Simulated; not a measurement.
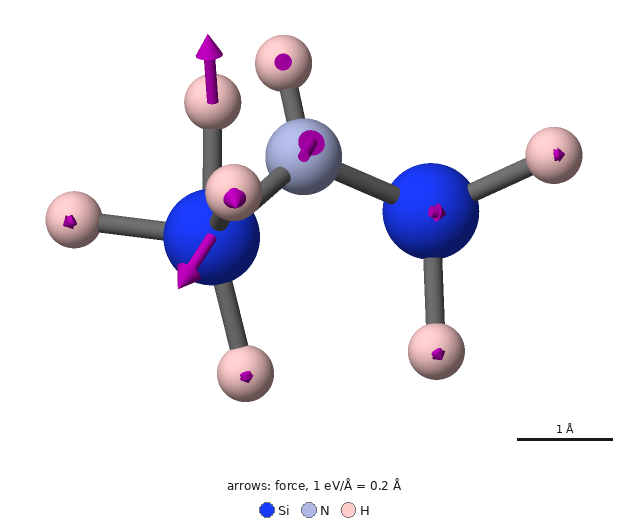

Starting geometry of Si₂NH₇ with the computed forces as purple arrows. A ball-and-stick model, seen at a tilt.

All numbers below come from an electronic-structure code, RKS PBE-D4/def2-SVP.

Input
```yaml
crystal:
  periodic: [false, false, false]
  atoms:
    - {symbol: Si, position_ang: [-1.042933, 0.758335, -0.879905]}
    - {symbol: N, position_ang: [0.119926, 0.500358, 0.368697]}
    - {symbol: Si, position_ang: [0.995707, -0.935337, 0.755455]}
    - {symbol: H, position_ang: [-1.373472, -0.567233, -1.458491]}
    - {symbol: H, position_ang: [-0.532341, 1.645221, -1.962529]}
    - {symbol: H, position_ang: [1.476443, 0.318264, 1.217815]}
    - {symbol: H, position_ang: [0.361940, 1.317233, 0.912960]}
    - {symbol: H, position_ang: [0.403262, -2.042342, -0.034927]}
    - {symbol: H, position_ang: [0.897482, -1.242858, 2.208464]}
    - {symbol: H, position_ang: [2.444697, -0.827237, 0.426709]}
basis:
  gaussian: {orbitals: def2-SVP}
hamiltonian: {xc: pbe, dispersion: d4}
relax: {f_tol: 0.03, max_steps: 250}
```

Launched with:
```bash
dft run in.yaml --threads 2 --pin off --events-out ev --progress --plain --max-ram 4352MiB
```

**What follows when this structure is relaxed?**

It isn't relaxed: the largest force vector, on H6, is 3.90 eV/Å. The final displacements have little in common with the starting forces (cosine between the two patterns 0.28). H10 moves most after the best rigid fit: 1.90 Å. By element the largest moves are H 1.90 Å, Si 0.77 Å, N 0.57 Å. Among the contacts that change: N2–Si3 1.726 → 2.972 Å, Si1–Si3 3.114 → 4.123 Å, Si1–N2 1.726 → 1.626 Å, Si3–H6 1.420 → 1.501 Å. Bonds break: N2–Si3 (1.73 → 2.97 Å). Bond angles that change, for instance: H6–Si3–H8 165.3° → 111.9°, H6–Si3–H10 71.2° → 106.9°, H6–Si3–H9 83.5° → 112.0°. Over 19 geometry steps the energy falls by 67.6 kcal/mol. Largest force component: 3.6 eV/Å at the start, 0.011 eV/Å at the end. The forces were under the threshold at step 15 (counted from 0), but the run went on from there.

Cost: a run of the calculation behind this (10 atoms in its input) needed 39 s (wall time) on 2 threads of Arm Neoverse V1. The host was shared, and the program was a development build.
